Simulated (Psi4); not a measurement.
# C2H4O+ (SMILES CC=[O+]) at UOMP2/def2-SVPD (density fitting for correlation)

Aim: the vertical ionisation energy of C2H4O+ at UOMP2/def2-SVPD (density fitting for correlation), from 2 runs. 

Program for the calculation: Psi4 1.11.

## (1) The structure to begin with

C2H4O+ has 7 atoms, charge +1, and is taken as a doublet. SMILES: `CC=[O+]`. The shape is that of a GFN2-xTB optimisation.

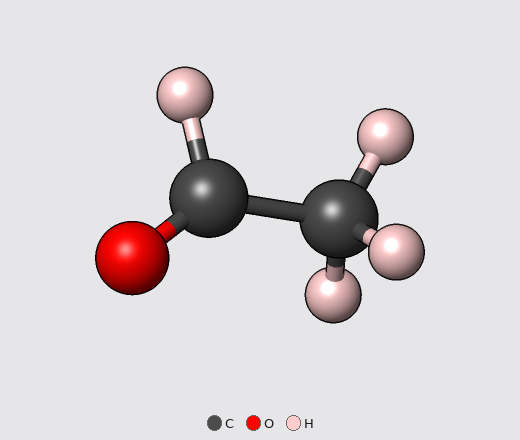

Viewed from a chosen angle; carbon dark grey, oxygen red, hydrogen pink.

## (2) The energy at UOMP2/def2-SVPD (density fitting for correlation)

job.in reads:

```
memory 1.6 GB

molecule system {
  1 2
  C
  C 1 1.47569
  O 2 1.16601 1 136.48251
  H 1 1.099812 2 106.82249 3 61.71752
  H 1 1.099741 4 109.30904 2 115.4916
  H 1 1.090615 5 108.92153 4 -118.54952
  H 2 1.147092 3 118.28212 1 179.81346
  symmetry c1
}

set basis def2-SVPD
set reference uhf
set puream true
set e_convergence 1e-09
set d_convergence 1e-08
set scf_type pk
set num_frozen_docc 3
set maxiter 200

e, wfn = energy('omp2', return_wfn=True)
print_variables()
```

Launch:

```sh
$ psi4 -n 1 job.in job.out
```

job.out, shortened:

```text
[...]
  Running in c1 symmetry.
[...]
  Nuclear repulsion =   70.437636923749736
[...]
  Multiplicity = 2
[...]
  Nalpha       = 12
  Nbeta        = 11
[...]
    Number of basis functions: 95
[...]
   @UHF iter   1:  -152.33100558158023   -1.60945e-01   4.25861e-03 ADIIS/DIIS
[...]
   @UHF iter  19:  -152.46494645340667   -3.75167e-12   6.53791e-09 DIIS
[...]
   @S^2 Observed:                7.842666234E-01
[...]
    Orbital Energies [Eh]
    ---------------------
    Alpha Occupied:
       1A    -21.013000     2A    -11.661535     3A    -11.507481
       4A     -1.843885     5A     -1.306194     6A     -1.133926
       7A     -1.078751     8A     -0.986760     9A     -0.974172
      10A     -0.842586    11A     -0.819837    12A     -0.767030
    Alpha Virtual:
      13A     -0.158851    14A     -0.085178    15A     -0.050111
      16A     -0.026180    17A     -0.018581    18A      0.005551
      19A      0.012431    20A      0.042446    21A      0.046794
      22A      0.059663    23A      0.061114    24A      0.103971
      25A      0.126294    26A      0.136325    27A      0.169093
[...]
  @UHF Final Energy:  -152.46494645340667
   => Energetics <=
    Nuclear Repulsion Energy =             70.4376369237497357
    One-Electron Energy =                -339.2469660439347194
    Two-Electron Energy =                 116.3443826667783298
    Total Energy =                       -152.4649464534066681
  UHF NO Occupations:
  HONO-2 :   10  A 1.9935806
  HONO-1 :   11  A 1.9921775
[...]
 Multipole Moments:
 ------------------------------------------------------------------------------------
     Multipole            Electronic (a.u.)      Nuclear  (a.u.)        Total (a.u.)
 ------------------------------------------------------------------------------------
 L = 1.  Multiply by 2.5417464519 to convert [e a0] to [Debye]
 Dipole X            :          0.0061517           -0.0133916           -0.0072398
 Dipole Y            :         -1.1570253            1.9329644            0.7759391
 Dipole Z            :          3.5749471           -4.1043029           -0.5293559
 Magnitude           :                                                    0.9393357
[...]
	Warning: cc_lambda option is changed to TRUE
	For this residual convergence, default PCG convergence is:     1.00e-07
[...]
	DF-SCS-MP2 Total Energy (a.u.)     :  -152.88122994491192
	DF-SOS-MP2 Total Energy (a.u.)     :  -152.87893712638612
[...]
	DF-SCS-OMP2 Total Energy (a.u.)    :  -152.90064341525991
	DF-SOS-OMP2 Total Energy (a.u.)    :  -152.86018656737684
	DF-SCS(N)-OMP2 Total Energy (a.u.) :  -152.64947840331271
[...]
	DF-OMP2 Total Energy (a.u.)        :  -152.91083705783251
[...]
```

Wall time 32 s (1 thread of Intel Xeon Platinum 8375C at 2.90GHz (Ice Lake), shared host); peak memory 0.34 GiB.

## (3) Singlet [C2H4O]2+ at the same level

input.inp reads:

```
memory 1600 mb

molecule {
  2 1
  C     -0.94497645     0.62682216    -0.40455257
  C      1.24427127    -0.88429734     0.43227485
  O      2.40082145    -2.58968068    -0.34823873
  H     -2.55725298    -0.67708887    -0.54560173
  H     -0.48998709     1.36390983    -2.29363619
  H     -1.47540367     2.19994357     0.81672073
  H      1.82252746    -0.03960866     2.34303363
  units bohr
  symmetry c1
  no_reorient
  no_com
}

set globals {
  basis def2-SVPD
  puream true
  e_convergence 1e-09
  d_convergence 1e-08
  scf_type pk
  num_frozen_docc 3
}

energy("omp2")
print_variables()
```

Launch:

```sh
$ psi4 -i input.inp -o input.out -n 1
```

input.out, shortened:

```text
[...]
  Running in c1 symmetry.
[...]
  Nuclear repulsion =   70.437649049710160
[...]
  Multiplicity = 1
[...]
  Nalpha       = 11
  Nbeta        = 11
[...]
    Number of basis functions: 95
[...]
   @RHF iter   1:  -151.54099085981309    6.29071e-01   5.01275e-03 ADIIS/DIIS
[...]
   @RHF iter  15:  -151.70712726633582   -7.50333e-12   7.99083e-09 DIIS
[...]
    Orbital Energies [Eh]
    ---------------------
    Doubly Occupied:
       1A    -21.393450     2A    -12.026192     3A    -11.815193
       4A     -2.133544     5A     -1.604226     6A     -1.416394
       7A     -1.341174     8A     -1.289853     9A     -1.210406
      10A     -1.102094    11A     -1.079313
[...]
  @RHF Final Energy:  -151.70712726633582
   => Energetics <=
    Nuclear Repulsion Energy =             70.4376490497101599
    One-Electron Energy =                -331.4658731210863607
    Two-Electron Energy =                 109.3210968050403835
    Total Energy =                       -151.7071272663358172
[...]
 Multipole Moments:
 ------------------------------------------------------------------------------------
     Multipole            Electronic (a.u.)      Nuclear  (a.u.)        Total (a.u.)
 ------------------------------------------------------------------------------------
 L = 1.  Multiply by 2.5417464519 to convert [e a0] to [Debye]
 Dipole X            :        -17.0508084           18.3022242            1.2514158
 Dipole Y            :         18.6325346          -19.4151406           -0.7826060
 Dipole Z            :          2.8946803           -2.2990597            0.5956206
 Magnitude           :                                                    1.5916274
[...]
	Warning: cc_lambda option is changed to TRUE
	For this residual convergence, default PCG convergence is:     1.00e-07
[...]
	DF-MP2 Total Energy (a.u.)         :  -152.17521926784991
[...]
	DF-MP2 Total Energy (a.u.)         :  -152.21233094253250
[...]
	DF-OMP2 Total Energy (a.u.)        :  -152.21233094551226
[...]
```

Wall time 24 s (1 thread of Intel Xeon Platinum 8375C at 2.90GHz (Ice Lake), shared host); peak memory 0.34 GiB.

## (4) Summary of results

Level: UOMP2/def2-SVPD (density fitting for correlation), 3 core orbitals frozen.

```
                                                                  quantity          value
                                              doublet C2H4O+: total energy  -152.91084 Eh
doublet C2H4O+: HOMO energy (Hartree–Fock orbitals) (highest over α and β)      -20.87 eV
 doublet C2H4O+: LUMO energy (Hartree–Fock orbitals) (lowest over α and β)       -6.81 eV
               doublet C2H4O+: correlation energy (3 core orbitals frozen)     -445.9 mEh
                                                      doublet C2H4O+: ⟨S²⟩          0.784
                                           singlet [C2H4O]2+: total energy  -152.21233 Eh
                    singlet [C2H4O]2+: HOMO energy (Hartree–Fock orbitals)      -29.37 eV
                    singlet [C2H4O]2+: LUMO energy (Hartree–Fock orbitals)      -18.53 eV
                  singlet [C2H4O]2+: HOMO–LUMO gap (Hartree–Fock orbitals)       10.84 eV
            singlet [C2H4O]2+: correlation energy (3 core orbitals frozen)     -505.2 mEh
                      vertical ionisation energy (to the singlet dication)      19.007 eV
```

Removing an electron at fixed nuclei costs 19.01 eV (1834 kJ/mol).
